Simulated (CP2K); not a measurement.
**GeSi2H7Cl (SMILES [SiH3][GeH]([SiH3])[Cl]) at GFN2-xTB**

Aim: the energy change on altering one bond length of GeSi2H7Cl at GFN2-xTB, from 2 runs. 

Program for the calculation: CP2K 2026.2.

2 further runs of the same task are left out: 2 set aside as unsound or not needed.

### 1 Starting point

GeSi2H7Cl has 11 atoms, charge 0, and is taken as a singlet. As SMILES, `[SiH3][GeH]([SiH3])[Cl]`. Geometry: a rough force-field guess.

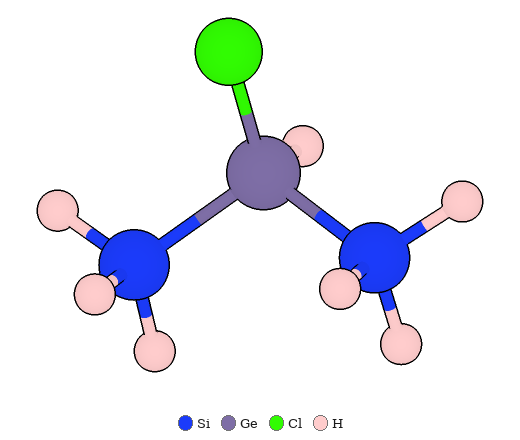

Viewed from a chosen angle; silicon blue, germanium purple, chlorine green, hydrogen pink.

### 2 Energy and gradient at GFN2-xTB

molecule.inp

```
&GLOBAL
 PROJECT_NAME molecule
 RUN_TYPE ENERGY_FORCE
 PRINT_LEVEL MEDIUM
&END
&FORCE_EVAL
 METHOD Quickstep
 &DFT
  CHARGE 0
  MULTIPLICITY 1
  &QS
   METHOD XTB
   EPS_DEFAULT 1.0E-10
   &XTB
    GFN_TYPE TBLITE
    &TBLITE
     METHOD GFN2
    &END
    CHECK_ATOMIC_CHARGES F
   &END
  &END
  &POISSON
   PERIODIC NONE
   POISSON_SOLVER ANALYTIC
  &END
  # self-consistent field
  &SCF
   SCF_GUESS ATOMIC
   EPS_SCF 1.0E-07
   MAX_SCF 150
   ADDED_MOS 2
   &DIAGONALIZATION
    ALGORITHM STANDARD
   &END
   &MIXING
    METHOD DIRECT_P_MIXING
    ALPHA 0.4
   &END
  &END
  &PRINT
   &MOMENTS
    PERIODIC F
    REFERENCE COM
    MAX_MOMENT 1
   &END
   &MO ON
    ENERGIES T
    OCCUPATION_NUMBERS T
    NDIGITS 6
    &EACH
     QS_SCF 0
    &END
    ADD_LAST NUMERIC
   &END
   &HIRSHFELD OFF
   &END
  &END
 &END
 # structure
 &SUBSYS
  &CELL
   ABC [angstrom] 16.7 16.6 15.9
   PERIODIC NONE
  &END
  &COORD
   Si     7.364000     9.548000     7.007550
   Ge     7.588600     7.476000     7.889550
   Si     9.662200     7.332800     8.826850
   Cl     7.480700     6.012300     6.315350
   H      5.983700     9.687700     6.368050
   H      7.449300    10.610500     8.062350
   H      8.372100     9.827300     5.976250
   H      6.551400     7.244100     8.967150
   H     10.716300     7.592200     7.849850
   H      9.883500     5.989500     9.432950
   H      9.811000     8.340700     9.923750
  &END
 &END
 # extra output
 &PRINT
  &FORCES ON
  &END
 &END
&END
```

Command:

```console
$ OMP_NUM_THREADS=1 cp2k.psmp -i molecule.inp -o molecule.out
```

What it wrote:

```text
CP2K| version string:                                       CP2K version 2026.2
[...]
 GLOBAL| Method name                                                        CP2K
[...]
 GLOBAL| Run type                                                   ENERGY_FORCE
[...]
                             - Atoms:                                         11
[...]
                             - Spherical basis functions:                     43
[...]
 Number of electrons:                                                         26
[...]
  *** SCF run converged in    23 steps ***
[...]
  Fermi energy:                                                -0.25918408470808
[...]
 TB_DIPOLE| Moment [Debye]          0.91171173       2.02120186       1.22987055
 TB_DIPOLE| Derivative [a.u.]       0.00000000       0.00000000       0.00000000
[...]
 ENERGY| Total FORCE_EVAL ( QS ) energy [hartree]            -13.554108870279926
 FORCES| Atomic forces [hartree/bohr]
 FORCES|   Atom     x               y               z               |f|
 FORCES|      1 -2.49785948E-02  3.15435967E-02 -1.31894705E-02   4.23425415E-02
 FORCES|      2  2.12164794E-03 -1.03264099E-02 -2.78012944E-03   1.09025341E-02
 FORCES|      3  1.83450124E-02 -8.38043950E-03  2.27850624E-02   3.04291031E-02
 FORCES|      4 -4.71506122E-03 -2.65488601E-04  4.18963241E-03   6.31310591E-03
 FORCES|      5  1.58737279E-02  8.99282512E-04  5.98311311E-03   1.69876894E-02
 FORCES|      6  5.50667520E-04 -8.60782226E-03 -7.87038977E-03   1.16765095E-02
 FORCES|      7 -1.16487582E-03 -1.81483789E-04  2.17744593E-03   2.47611446E-03
 FORCES|      8 -7.01683067E-03 -6.13782088E-03  8.43853133E-05   9.32286859E-03
 FORCES|      9  8.30987947E-04  1.57805873E-04 -4.96163053E-04   9.80622984E-04
 FORCES|     10  1.26515672E-03  7.85494430E-03 -2.94676228E-03   8.48434908E-03
 FORCES|     11 -1.11183794E-03 -6.55616449E-03 -7.93672417E-03   1.03542777E-02
 FORCES| Sum    -9.75781955E-18  1.21430643E-17  7.80625564E-17
 FORCES| Total atomic force                                       7.96017071E-17
[...]
```

It took 0.32 s on 1 thread of Arm Neoverse V1, shared host.

### 3 The distorted shape

run.inp

```
&FORCE_EVAL
  METHOD Quickstep
  &DFT
    # Quickstep
    &QS
      METHOD XTB
      EPS_DEFAULT 1.0E-10
      &XTB
        GFN_TYPE TBLITE
        &TBLITE
          METHOD GFN2
        &END TBLITE
        CHECK_ATOMIC_CHARGES F
      &END XTB
    &END QS
    # no periodic images
    &POISSON
      PERIODIC NONE
      POISSON_SOLVER ANALYTIC
    &END POISSON
    &SCF
      SCF_GUESS ATOMIC
      EPS_SCF 1.0E-07
      MAX_SCF 150
      ADDED_MOS 2
      &DIAGONALIZATION
        ALGORITHM STANDARD
      &END DIAGONALIZATION
      &MIXING
        METHOD DIRECT_P_MIXING
        ALPHA 0.4
      &END MIXING
    &END SCF
    &PRINT
      &MOMENTS
        PERIODIC F
        REFERENCE COM
        MAX_MOMENT 1
      &END MOMENTS
      &MO ON
        ENERGIES T
        OCCUPATION_NUMBERS T
        NDIGITS 6
        &EACH
          QS_SCF 0
        &END EACH
        ADD_LAST NUMERIC
      &END MO
      &HIRSHFELD OFF
      &END HIRSHFELD
    &END PRINT
  &END DFT
  # atoms, cell and kinds
  &SUBSYS
    # vacuum box
    &CELL
      ABC 17.2 16.6 16.1
      PERIODIC NONE
    &END CELL
    &COORD
      Si     7.848761     9.548000     7.047038
      Ge     8.073361     7.476000     7.929038
      Si    10.146962     7.332800     8.866338
      Cl     7.965462     6.012300     6.354838
      H      6.468462     9.687700     6.407538
      H      7.934061    10.610500     8.101838
      H      8.856861     9.827300     6.015738
      H      5.998938     7.012195    10.084262
      H     11.201062     7.592200     7.889338
      H     10.368262     5.989500     9.472438
      H     10.295762     8.340700     9.963238
    &END COORD
  &END SUBSYS
  &PRINT
    &FORCES ON
    &END FORCES
  &END PRINT
&END FORCE_EVAL

&GLOBAL
  PROJECT run
  RUN_TYPE ENERGY_FORCE
  PRINT_LEVEL MEDIUM
&END GLOBAL
```

Command:

```console
$ OMP_NUM_THREADS=1 cp2k.psmp -i run.inp -o run.out
```

What it wrote:

```text
CP2K| version string:                                       CP2K version 2026.2
[...]
 GLOBAL| Method name                                                        CP2K
[...]
 GLOBAL| Run type                                                   ENERGY_FORCE
[...]
 GENERATE| WARNING:: No connections detected for Hydrogen - Atom Nr:         8 !
 GENERATE|  Preliminary Number of Bonds generated:                             0
 GENERATE|  Achieved consistency in connectivity generation.
[...]
                             - Atoms:                                         11
[...]
                             - Spherical basis functions:                     43
[...]
 Number of electrons:                                                         26
[...]
  *** SCF run converged in    31 steps ***
[...]
  Fermi energy:                                                -0.33314651016693
[...]
 TB_DIPOLE| Moment [Debye]          3.62348773       2.83684388      -1.20156497
 TB_DIPOLE| Derivative [a.u.]       0.00000000       0.00000000       0.00000000
[...]
 ENERGY| Total FORCE_EVAL ( QS ) energy [hartree]            -13.470079294703202
 FORCES| Atomic forces [hartree/bohr]
 FORCES|   Atom     x               y               z               |f|
 FORCES|      1 -2.94186718E-02  3.74430009E-02 -1.36491244E-02   4.95351912E-02
 FORCES|      2 -3.18445769E-02 -2.71430278E-02  1.94431893E-02   4.61395562E-02
 FORCES|      3  2.20138921E-02 -1.08242464E-02  2.94860216E-02   3.83562410E-02
 FORCES|      4 -8.93763509E-04  2.03918959E-03  2.08829566E-03   3.05255404E-03
 FORCES|      5  1.63158092E-02  3.17209546E-04  5.61147467E-03   1.72567349E-02
 FORCES|      6  1.31898513E-03 -8.89624559E-03 -7.78762646E-03   1.18966396E-02
 FORCES|      7  8.64629034E-04  2.63873598E-04  1.89804538E-04   9.23709047E-04
 FORCES|      8  1.92358916E-02  4.25102798E-03 -2.03214940E-02   2.83028953E-02
 FORCES|      9  2.53059124E-03  7.17096760E-04 -2.60711760E-03   3.70340140E-03
 FORCES|     10  1.18918147E-03  7.79840423E-03 -3.77981338E-03   8.74735676E-03
 FORCES|     11 -1.31196758E-03 -5.96628288E-03 -8.67360992E-03   1.06089255E-02
 FORCES| Sum     1.36609474E-17  8.93382590E-17 -3.98986399E-17
 FORCES| Total atomic force                                       9.87919403E-17
[...]
```

It took 0.32 s on 1 thread of Arm Neoverse V1, shared host.

### 4 Outcome

At GFN2-xTB:

| quantity | value |
| --- | --- |
| first shape: total energy | -13.55411 Eh |
| first shape: dipole moment (from atomic charges alone) | 2.54 D |
| first shape: HOMO energy | -10.08 eV |
| first shape: LUMO energy | -6.16 eV |
| first shape: HOMO–LUMO gap | 3.93 eV |
| first shape: largest force on an atom | 2.177 eV/Å |
| distorted shape: total energy | -13.47008 Eh |
| distorted shape: dipole moment (from atomic charges alone) | 4.76 D |
| distorted shape: HOMO energy | -9.59 eV |
| distorted shape: LUMO energy | -8.54 eV |
| distorted shape: HOMO–LUMO gap | 1.05 eV |
| distorted shape: largest force on an atom | 2.547 eV/Å |
| energy change with the Ge2–H8 bond stretched from 1.514 to 3.027 Å | 2.287 eV |

In words: One bond (distorted shape) is far stretched, which a spin-restricted single reference describes badly. With the Ge2–H8 bond stretched from 1.514 to 3.027 Å the energy rises by 2.29 eV (221 kJ/mol). The first shape isn't relaxed at this level, so the change isn't measured from a minimum. A restricted reference can't describe the breaking bond well at this length. The largest force (first shape) is 2.18 eV/Å: the shape isn't a stationary point for this species at this level. The dipole (first shape) comes from point charges on the atoms alone, without atomic dipoles, so it is partial. The dipole (distorted shape) comes from point charges on the atoms alone, without atomic dipoles, so it is partial.
